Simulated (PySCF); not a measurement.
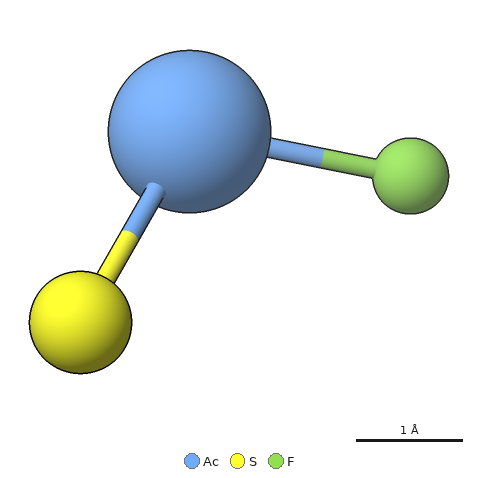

A ball-and-stick model of a molecule. Every bond is drawn as one stick, whatever its order.

Charge 0, singlet. The computed structure is the end point of a B3LYP/RSC97/def2-SVP with core potentials optimisation.

Q: Give the formula.

A: AcSF, 3 atoms: 1 actinium, 1 sulfur and 1 fluorine.

Q: Count the bonded pairs by element.

A: 1 Ac–S, 1 Ac–F. Sticks follow a distance rule.

Q: Which point group does it belong to?

A: Cs.

The search tried a few shapes and spins; others may lie lower.

The run behind this (3 atoms in its input) took 58 s on 4 threads (processor not recorded).
